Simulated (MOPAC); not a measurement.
# PM6-D3H4 run of C5H12S (butyl methyl sulfide)

What is the vertical ionisation energy of C5H12S (butyl methyl sulfide) at PM6-D3H4? 

The results are computed with MOPAC 23.2.5.

8 further runs of the same task are left out: 8 set aside as unsound or not needed.

## (1) The system as given

C5H12S has 18 atoms, charge 0, and is taken as a singlet. SMILES: `CCCCSC`. Geometry: optimised at PM6-D3H4. This is one conformer, not always the lowest.

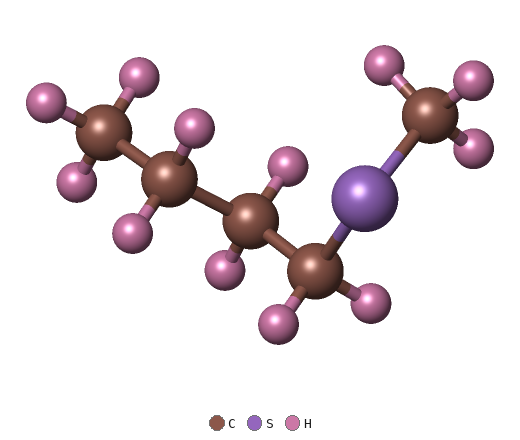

The structure, seen from a chosen angle (carbon brown, sulfur purple, hydrogen pink).

## (2) The harmonic vibrations at PM6-D3H4

File c5h12s.mop:

```
PM6-D3H4 FORCE THERMO THREADS=1 AUX(PRECISION=6)
butyl methyl sulfide
CCCCSC
C      1.006441 +1    -0.455612 +1     2.299121 +1
C      1.108193 +1    -0.170010 +1     0.798428 +1
C     -0.024217 +1    -0.853147 +1     0.013564 +1
C      0.079209 +1    -0.635464 +1    -1.490731 +1
S     -0.004743 +1     1.119361 +1    -1.968950 +1
C     -1.649451 +1     1.662147 +1    -1.440852 +1
H      0.037698 +1    -0.082947 +1     2.698964 +1
H      1.078845 +1    -1.548317 +1     2.493122 +1
H      1.835696 +1     0.058765 +1     2.834451 +1
H      1.058750 +1     0.934416 +1     0.630547 +1
H      2.092558 +1    -0.535476 +1     0.420224 +1
H      0.015864 +1    -1.954772 +1     0.210356 +1
H     -1.007133 +1    -0.477008 +1     0.386134 +1
H      1.074538 +1    -0.973254 +1    -1.871746 +1
H     -0.726822 +1    -1.194073 +1    -2.018453 +1
H     -1.813584 +1     2.650730 +1    -1.928729 +1
H     -1.677450 +1     1.779810 +1    -0.336716 +1
H     -2.428736 +1     0.946569 +1    -1.774948 +1
```

Command:

```
$ mopac c5h12s.mop
```

c5h12s.out:

```text
MOPAC v23.2.5
PM6-D3H4 CALCULATION RESULTS
[...]
           Empirical Formula: C5 H12 S  =    18 atoms
      MOLECULAR POINT GROUP   :   C1
[...]
 DIPOLE           X         Y         Z       TOTAL
 POINT-CHG.    -0.925     0.921    -0.092     1.308
 HYBRID        -0.393     0.453     0.091     0.607
 SUM           -1.318     1.374    -0.001     1.904
          GRADIENT NORM =   0.10067
[...]
          ZERO POINT ENERGY      93.250 KCAL/MOL
[...]
 FREQUENCY            37.43         S  5 -- C  6         +18.0% (999.0%)      0.0%
[...]
 FREQUENCY            59.39         C  1 -- C  2         +22.2% (999.0%)      0.0%
[...]
 FREQUENCY          2766.18         C  3 -- H 13         +30.4% ( 53.6%)     98.7%
[...]
 FREQUENCY          2776.27         C  2 -- H 11         +30.1% ( 53.3%)     97.8%
[...]
 FREQUENCY          2839.29         C  6 -- H 18         +34.6% ( 55.2%)     98.2%
[...]
 FREQUENCY          2854.72         C  1 -- H  7         +33.4% ( 54.3%)     97.8%
[...]
   TEMP. (K)   PARTITION FUNCTION   H.O.F.    ENTHALPY  HEAT CAPACITY ENTROPY
                                   KCAL/MOL   CAL/MOLE    CAL/K/MOL  CAL/K/MOL
 298.00  VIB.     0.9671D+03                  3875.7800    24.2068    26.6667
         ROT.     0.2968D+06                   888.2803     2.9808    28.0214
         INT.     0.2871D+09                  4764.0603    27.1876    54.6881
         TRA.     0.1028D+28                  1480.4672     4.9680    39.8387
         TOT.                       -7.169    6244.5274    32.1556    94.5267
 200.00  VIB.     0.1041D+03                  1896.5217    16.5569    18.7139
         ROT.     0.1632D+06                   596.1613     2.9808    26.8327
[...]
           FORCE CONSTANT IN CARTESIAN COORDINATES (Millidynes/A)
    ATOM   CHEMICAL       X               Y               Z
   NUMBER   SYMBOL  FORCE CONSTANT  FORCE CONSTANT  FORCE CONSTANT
      1       C        7.026784        6.335486        6.265461
      2       C        7.329586        6.992664        6.479048
      3       C        7.303196        7.006262        6.448707
      4       C        6.675907        5.989622        5.141806
      5       S        1.677994        2.522675        4.382385
      6       C        5.748244        5.633419        5.067738
      7       H        1.168626        1.423810        2.966454
      8       H        1.173260        1.390841        2.993004
      9       H        1.142542        3.775592        0.629798
     10       H        1.158127        1.550808        2.915011
[...]
 * JOB ENDED NORMALLY *
[...]
```

Run time: 0.36 s. Hardware: 1 thread of Intel Xeon 6975P-C (Granite Rapids), shared host.

## (3) The doublet cation: a single-point energy at PM6-D3H4

File c5h12s.mop:

```
PM6-D3H4 DISP DOUBLET 1SCF CHARGE=1 THREADS=1 AUX(PRECISION=6)
C5H12S energy

C 1.006441 1 -0.455612 1 2.299121 1
C 1.108193 1 -0.170010 1 0.798428 1
C -0.024217 1 -0.853147 1 0.013564 1
C 0.079209 1 -0.635464 1 -1.490731 1
S -0.004743 1 1.119361 1 -1.968950 1
C -1.649451 1 1.662147 1 -1.440852 1
H 0.037698 1 -0.082947 1 2.698964 1
H 1.078845 1 -1.548317 1 2.493122 1
H 1.835696 1 0.058765 1 2.834451 1
H 1.058750 1 0.934416 1 0.630547 1
H 2.092558 1 -0.535476 1 0.420224 1
H 0.015864 1 -1.954772 1 0.210356 1
H -1.007133 1 -0.477008 1 0.386134 1
H 1.074538 1 -0.973254 1 -1.871746 1
H -0.726822 1 -1.194073 1 -2.018453 1
H -1.813584 1 2.650730 1 -1.928729 1
H -1.677450 1 1.779810 1 -0.336716 1
H -2.428736 1 0.946569 1 -1.774948 1
```

Command:

```
$ mopac c5h12s.mop
```

c5h12s.out, shortened:

```text
MOPAC v23.2.5
PM6-D3H4 CALCULATION RESULTS
[...]
           Empirical Formula: C5 H12 S  =    18 atoms
      MOLECULAR POINT GROUP   :   C1
[...]
     SCF FIELD WAS ACHIEVED
[...]
                              SUM =        178.90293 KCAL/MOL = FINAL HEAT OF FORMATION
          TOTAL ENERGY            =       -942.57436 EV
          ELECTRONIC ENERGY       =      -4321.04995 EV
          CORE-CORE REPULSION     =       3378.47559 EV
          COSMO AREA              =        155.89 SQUARE ANGSTROMS
          COSMO VOLUME            =        153.08 CUBIC ANGSTROMS
          IONIZATION POTENTIAL    =         15.156697 EV
          ALPHA SOMO LUMO (EV)    =        -15.157 -5.637
          BETA  SOMO LUMO (EV)    =        -15.189 -7.652
          NO. OF ALPHA ELECTRONS  =         19
          NO. OF BETA  ELECTRONS  =         18
          MOLECULAR WEIGHT        =        104.2098         POINT GROUP:  C1
[...]
                             CARTESIAN COORDINATES
   1    C        1.006441000    -0.455612000     2.299121000
[...]
              NET ATOMIC CHARGES AND DIPOLE CONTRIBUTIONS
  ATOM NO.   TYPE          CHARGE      No. of ELECS.   s-Pop       p-Pop       d-Pop
    1          C          -0.455380        4.4554     1.09108     3.36430
    2          C          -0.236388        4.2364     1.08929     3.14709
    3          C          -0.255452        4.2555     1.09430     3.16115
    4          C          -0.418447        4.4184     1.13671     3.28174
    5          S           0.745460        5.2545     1.89988     3.17942     0.17524
    6          C          -0.614384        4.6144     1.13127     3.48312
    7          H           0.156493        0.8435     0.84351
    8          H           0.166312        0.8337     0.83369
    9          H           0.171009        0.8290     0.82899
   10          H           0.117551        0.8824     0.88245
   11          H           0.147848        0.8522     0.85215
   12          H           0.186245        0.8138     0.81376
[...]
 DIPOLE           X         Y         Z       TOTAL
 POINT-CHG.    -1.562     1.925    -4.125     4.812
 HYBRID        -0.417    -0.118    -0.035     0.435
 SUM           -1.979     1.807    -4.160     4.948
[...]
                    (S**2)  =    0.757376
[...]
 * JOB ENDED NORMALLY *
[...]
```

Wall time 0.04 s (1 thread of Intel Xeon 6975P-C (Granite Rapids), shared host).

## (4) Results

At PM6-D3H4:

| quantity | value |
| --- | --- |
| run 2, PM6-D3H4: heat of formation | -7.2 kcal/mol |
| run 2, PM6-D3H4: lowest harmonic wavenumber | 37 cm⁻¹ |
| run 2, PM6-D3H4: highest harmonic wavenumber | 2855 cm⁻¹ |
| run 2, PM6-D3H4: zero-point energy | 390.2 kJ/mol |
| doublet cation: total energy | -34.63897 Eh |
| doublet cation: HOMO energy (over α and β) | -15.16 eV |
| doublet cation: LUMO energy (over α and β) | -7.65 eV |
| doublet cation: dispersion energy | -8.11 kJ/mol |
| doublet cation: heat of formation | 178.9 kcal/mol |
| doublet cation: ⟨S²⟩ | 0.757 |
| vertical ionisation energy (to the doublet cation) | 8.069 eV |

What this shows: Removing an electron at fixed nuclei costs 8.07 eV (779 kJ/mol). All 48 modes (run 2, PM6-D3H4) are real, so the shape is a minimum at this level.
